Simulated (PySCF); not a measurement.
## Run report: SiHF2, geometry relaxation

System: SiHF2, multiplicity 2.
Method: PBE0/def2-TZVP, UKS, dispersion D4 (PySCF 2.14.0).

Figures and captions count atoms from 1; the log counts them from 0 in places.

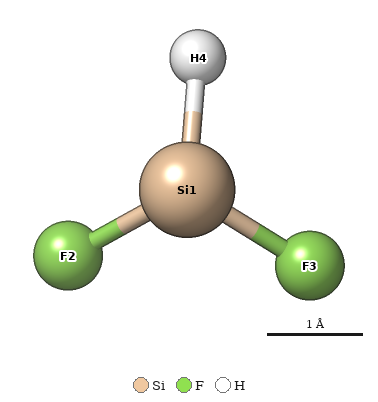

Fig. 1: The starting structure (ball-and-stick view, seen on its broad side; atoms are numbered from 1 in the order of the input). Bond lengths as drawn: F–Si 1.58 Å and H–Si 1.50 Å.

### The input (run.py)
```python
from pyscf import gto, dft
from pyscf.geomopt.geometric_solver import kernel as optimise

mol = gto.M(
    atom='Si 0.342319 -0.778252 0.171681; F 1.921180 -0.659036 0.217073; F -0.033123 -1.771542 -1.001983; H -0.117151 -1.390894 1.455836',
    basis='def2-tzvp',
    verbose=3,
    spin=1,
    max_memory=1860,
)

mf = dft.UKS(mol, xc='pbe0')
mf = mf.density_fit(auxbasis='def2-universal-jkfit')
mf.disp = 'd4'
mf.max_cycle = 100
mf.grids.level = 4
mf.conv_tol = 1e-09
converged, mol_eq = optimise(mf, maxsteps=80)
print('converged:', converged)
print(mol_eq.tostring())

mf.reset(mol_eq)
mol = mol_eq
mf.kernel()
etot = mf.e_tot
print('Final energy', etot)
```

Launched with:
```bash
OMP_NUM_THREADS=1 python run.py
```

### Output
```
[file] SyntaxWarning: invalid escape sequence '\W'
  S = {(paw_set(r)[0], bool(re.search(r"spin_orbit\W+true|paw_fr", str((r.get("files") or {}).get("input") or "")) or re.search("(?i)spin.orbit\W+(value\W+)?(true|yes)|value\W+spin-orbit", json.dumps(r.get("inputs"), default=str)))) for r in records}

#|     Arguments passed to driver run_optimizer():      |#
customengine              <pyscf.geomopt.geometric_solver.PySCFEngine object>
maxiter                   80
----------------------------------------------------------
Custom engine selected.
Bonds will be generated from interatomic distances less than 1.20 times sum of covalent radii
12 internal coordinates being used (instead of 12 Cartesians)
Internal coordinate system (atoms numbered from 1):
Distance 1-2
Distance 1-3
Distance 1-4
Angle 2-1-3
Angle 2-1-4
Angle 3-1-4
Translation-X 1-4
Translation-Y 1-4
Translation-Z 1-4
Rotation-A 1-4
Rotation-B 1-4
Rotation-C 1-4
<class 'geometric.internal.Distance'> : 3
<class 'geometric.internal.Angle'> : 3
<class 'geometric.internal.TranslationX'> : 1
<class 'geometric.internal.TranslationY'> : 1
<class 'geometric.internal.TranslationZ'> : 1
<class 'geometric.internal.RotationA'> : 1
<class 'geometric.internal.RotationB'> : 1
<class 'geometric.internal.RotationC'> : 1
> ===== Optimization Info: ====
> Job type: Energy minimization
> Maximum number of optimization cycles: 80
> Initial / maximum trust radius (Angstrom): 0.100 / 0.300
> Convergence Criteria:
> Will converge when all 5 criteria are reached:
>  |Delta-E| < 1.00e-06
>  RMS-Grad  < 3.00e-04
>  Max-Grad  < 4.50e-04
>  RMS-Disp  < 1.20e-03
>  Max-Disp  < 1.80e-03
> === End Optimization Info ===

Geometry optimization cycle 1
Cartesian coordinates (Angstrom)
 Atom        New coordinates             dX        dY        dZ
  Si   0.342319  -0.778252   0.171681    0.000000  0.000000 -0.000000
   F   1.921180  -0.659036   0.217073    0.000000  0.000000  0.000000
   F  -0.033123  -1.771542  -1.001983    0.000000  0.000000  0.000000
   H  -0.117151  -1.390894   1.455836    0.000000  0.000000  0.000000

WARN: Mole.unit (angstrom) is changed to Bohr

WARN: HOMO -0.175186989639947 >= LUMO -0.175186989639933

converged SCF energy = -489.63887979896  <S^2> = 0.75206346  2S+1 = 2.0020624
--------------- DFUKS_Scanner gradients ---------------
         x                y                z
0 Si     0.0050576677    -0.0049781564    -0.0045823119
1 F    -0.0052197599     0.0004242371    -0.0002711418
2 F     0.0009005696     0.0043025154     0.0043549614
3 H    -0.0007551668     0.0002746871     0.0005067207
----------------------------------------------
cycle 1: E = -489.638879799  dE = -489.639  norm(grad) = 0.0117495
Step    0 : Gradient = 5.875e-03/8.447e-03 (rms/max) Energy = -489.6388797990
Hessian Eigenvalues: 5.00000e-02 5.00000e-02 5.00000e-02 ... 2.50000e-01 5.44393e-01 5.47055e-01

Geometry optimization cycle 2
Cartesian coordinates (Angstrom)
 Atom        New coordinates             dX        dY        dZ
  Si   0.335949  -0.767851   0.170672   -0.006370  0.010401 -0.001009
   F   1.920763  -0.663642   0.221119   -0.000417 -0.004606  0.004046
   F  -0.032030  -1.775975  -1.000724    0.001093 -0.004433  0.001259
   H  -0.110751  -1.393242   1.451192    0.006400 -0.002348 -0.004644
converged SCF energy = -489.638975930291  <S^2> = 0.75211747  2S+1 = 2.0021164
--------------- DFUKS_Scanner gradients ---------------
         x                y                z
0 Si     0.0010666359    -0.0001586562    -0.0018517723
1 F    -0.0019692626    -0.0004993669     0.0001078309
2 F     0.0006058470     0.0010878465     0.0019459127
3 H     0.0002911695    -0.0004146962    -0.0001965342
----------------------------------------------
cycle 2: E = -489.63897593  dE = -9.61313e-05  norm(grad) = 0.0037899
Step    1 : Displace = 8.326e-03/1.253e-02 (rms/max) Trust = 1.000e-01 (=) Grad = 1.895e-03/2.310e-03 (rms/max) E (change) = -489.6389759303 (-9.613e-05) Quality = 0.999
Hessian Eigenvalues: 4.99852e-02 5.00000e-02 5.00000e-02 ... 3.06703e-01 3.46183e-01 5.45583e-01

Geometry optimization cycle 3
Cartesian coordinates (Angstrom)
 Atom        New coordinates             dX        dY        dZ
  Si   0.336363  -0.771913   0.172701    0.000415 -0.004063  0.002028
   F   1.923976  -0.661387   0.220486    0.003213  0.002254 -0.000632
   F  -0.032960  -1.776606  -1.006083   -0.000930 -0.000631 -0.005359
   H  -0.113043  -1.391680   1.454841   -0.002292  0.001562  0.003649
converged SCF energy = -489.638995016361  <S^2> = 0.75210042  2S+1 = 2.0020993
--------------- DFUKS_Scanner gradients ---------------
         x                y                z
0 Si    -0.0001303256    -0.0000136720     0.0002684607
1 F     0.0002722050     0.0000947737     0.0000206563
2 F    -0.0001433356    -0.0001489761    -0.0002883087
3 H    -0.0000121899     0.0000830963     0.0000071794
----------------------------------------------
cycle 3: E = -489.638995016  dE = -1.90861e-05  norm(grad) = 0.000552913
Step    2 : Displace = 4.666e-03/5.376e-03 (rms/max) Trust = 1.414e-01 (+) Grad = 2.765e-04/3.548e-04 (rms/max) E (change) = -489.6389950164 (-1.909e-05) Quality = 0.844
Hessian Eigenvalues: 4.99296e-02 5.00000e-02 5.00000e-02 ... 3.12255e-01 3.87435e-01 5.45570e-01

Geometry optimization cycle 4
Cartesian coordinates (Angstrom)
 Atom        New coordinates             dX        dY        dZ
  Si   0.336380  -0.771476   0.172412    0.000016  0.000437 -0.000289
   F   1.923661  -0.661816   0.220490   -0.000315 -0.000428  0.000004
   F  -0.032198  -1.776711  -1.005519    0.000762 -0.000105  0.000564
   H  -0.113024  -1.392117   1.454278    0.000019 -0.000437 -0.000564
converged SCF energy = -489.638995510759  <S^2> = 0.75210336  2S+1 = 2.0021023
--------------- DFUKS_Scanner gradients ---------------
         x                y                z
0 Si     0.0000017631     0.0000056084    -0.0000037049
1 F     0.0000005078     0.0000043847     0.0000068741
2 F    -0.0000230915     0.0000030625    -0.0000016175
3 H     0.0000081201     0.0000016232     0.0000063003
----------------------------------------------
cycle 4: E = -489.638995511  dE = -4.94398e-07  norm(grad) = 2.77219e-05
```

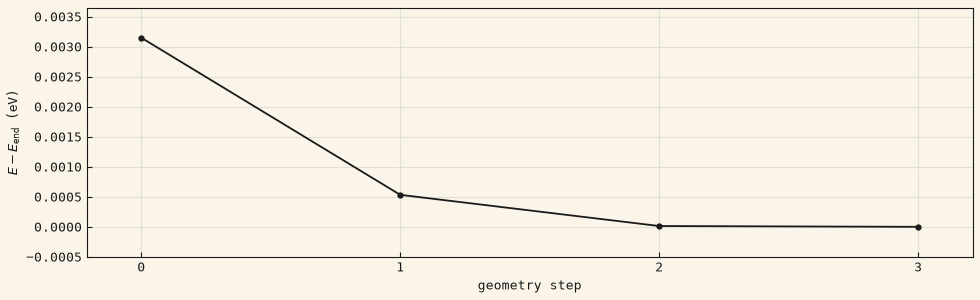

Fig. 2: Progress of the relaxation, step by step (steps are counted from 0). Over 3 geometry steps the energy falls by 0.003 eV. The largest force component goes from 0.27 to 0.0012 eV/Å. The largest move after the best rigid fit is that of Si1, 0.010 Å. Largest moves by element: Si 0.010 Å, F 0.005 Å, H 0.005 Å. Among the contacts that change: Si1–F2 1.584 → 1.592 Å. (Atoms are counted from 1 in the order of the input.)

```
Step    3 : Displace = 6.394e-04/8.235e-04 (rms/max) Trust = 2.000e-01 (+) Grad = 1.386e-05/2.335e-05 (rms/max) E (change) = -489.6389955108 (-4.944e-07) Quality = 1.028
Hessian Eigenvalues: 4.99296e-02 5.00000e-02 5.00000e-02 ... 3.12255e-01 3.87435e-01 5.45570e-01
Converged! =D

converged: True
Si          0.33637990       -0.77147598        0.17241191
F           1.92366084       -0.66181596        0.22048972
F          -0.03219811       -1.77671101       -1.00551891
H          -0.11302351       -1.39211720        1.45427751

WARN: HOMO -0.177152904952663 >= LUMO -0.177152904952685

converged SCF energy = -489.638995510118  <S^2> = 0.75210397  2S+1 = 2.0021029
Final energy -489.63899551011775
```

### Trajectory as extended XYZ (Å, eV, eV/Å), 4 frames, from step=0 to step=3
```
4
Properties=species:S:1:pos:R:3:forces:R:3 step=0 energy=-13323.75268
Si    0.3423   -0.7783    0.1717   -0.2601   0.2560   0.2356
F     1.9212   -0.6590    0.2171    0.2684  -0.0218   0.0139
F    -0.0331   -1.7715   -1.0020   -0.0463  -0.2212  -0.2239
H    -0.1172   -1.3909    1.4558    0.0388  -0.0141  -0.0261
4
Properties=species:S:1:pos:R:3:forces:R:3 step=1 energy=-13323.75530
Si    0.3359   -0.7679    0.1707   -0.0548   0.0082   0.0952
F     1.9208   -0.6636    0.2211    0.1013   0.0257  -0.0055
F    -0.0320   -1.7760   -1.0007   -0.0312  -0.0559  -0.1001
H    -0.1108   -1.3932    1.4512   -0.0150   0.0213   0.0101
4
Properties=species:S:1:pos:R:3:forces:R:3 step=2 energy=-13323.75581
Si    0.3364   -0.7719    0.1727    0.0067   0.0007  -0.0138
F     1.9240   -0.6614    0.2205   -0.0140  -0.0049  -0.0011
F    -0.0330   -1.7766   -1.0061    0.0074   0.0077   0.0148
H    -0.1130   -1.3917    1.4548    0.0006  -0.0043  -0.0004
4
Properties=species:S:1:pos:R:3:forces:R:3 step=3 energy=-13323.75583
Si    0.3364   -0.7715    0.1724   -0.0001  -0.0003   0.0002
F     1.9237   -0.6618    0.2205    0.0000  -0.0002  -0.0004
F    -0.0322   -1.7767   -1.0055    0.0012  -0.0002   0.0001
H    -0.1130   -1.3921    1.4543   -0.0004  -0.0001  -0.0003
```

### Summary

| quantity | value |
| --- | --- |
| outcome | converged |
| total energy | −489.638996 hartree |
| dispersion energy | −0.001435 hartree |
| basis functions | 105 |
| ⟨S²⟩ | 0.752 |
| dipole moment | 1.38 D |
| hardware | 1 thread of Arm Neoverse V2, 112 GiB of memory available, shared host |
| wall time | 70 s |
| peak memory | 0.98 GiB |
